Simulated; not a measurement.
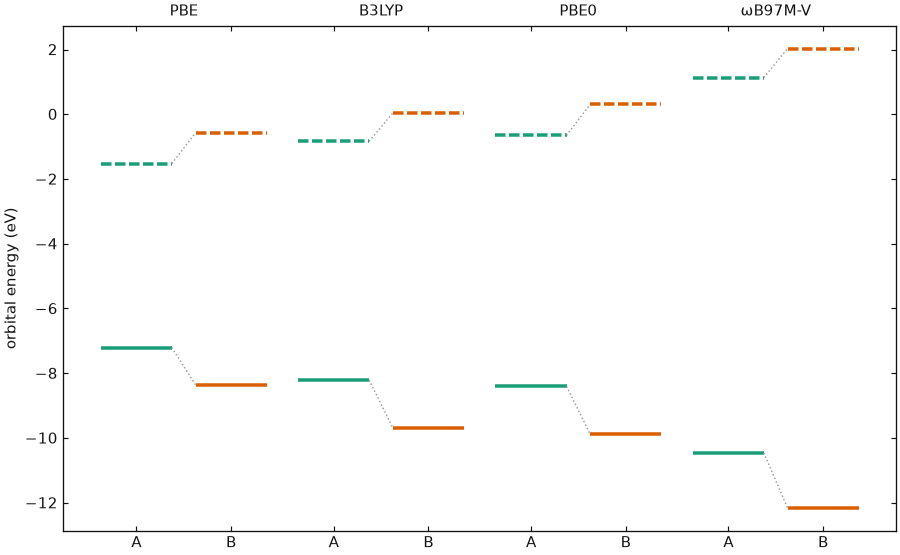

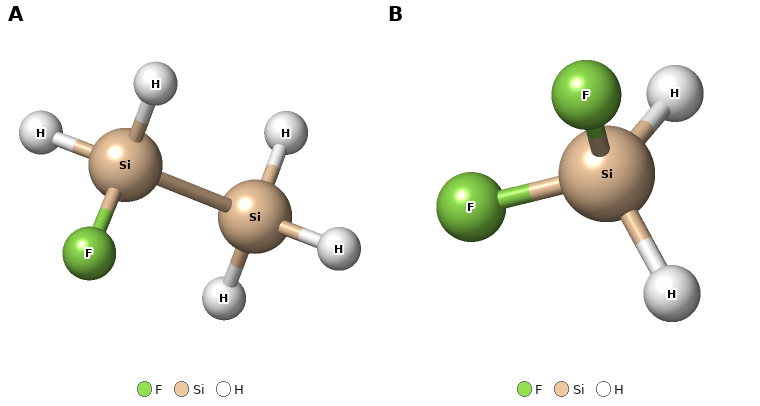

One change: A, Si₂H₅F (SMILES F[SiH2][SiH3]), becomes B, SiH₂F₂ (SMILES F[SiH2]F). SiH₃ on Si is replaced by F. HOMO (solid) and LUMO (dashed) computed in def2-TZVPP at PBE0-D4/def2-TZVP geometries, both minima by their frequencies, gas phase. Empty levels above zero depend strongly on the basis.

What does the change do to HOMO and LUMO?

PBE: the HOMO falls by 1.15 eV, the LUMO rises by 0.95 eV, and the separation goes from 5.68 to 7.78 eV. B3LYP: the HOMO falls by 1.48 eV, the LUMO rises by 0.87 eV, and the separation goes from 7.38 to 9.73 eV. PBE0: the HOMO falls by 1.47 eV, the LUMO rises by 0.96 eV, and the separation goes from 7.75 to 10.19 eV. ωB97M-V: the HOMO falls by 1.70 eV, the LUMO rises by 0.90 eV, and the separation goes from 11.59 to 14.19 eV.

Do the functionals agree on the effect?

They agree on the direction for both levels; the HOMO shift lies between −1.70 and −1.15 eV and the LUMO shift between 0.87 and 0.96 eV, while the separations themselves differ by up to 6.4 eV between functionals.
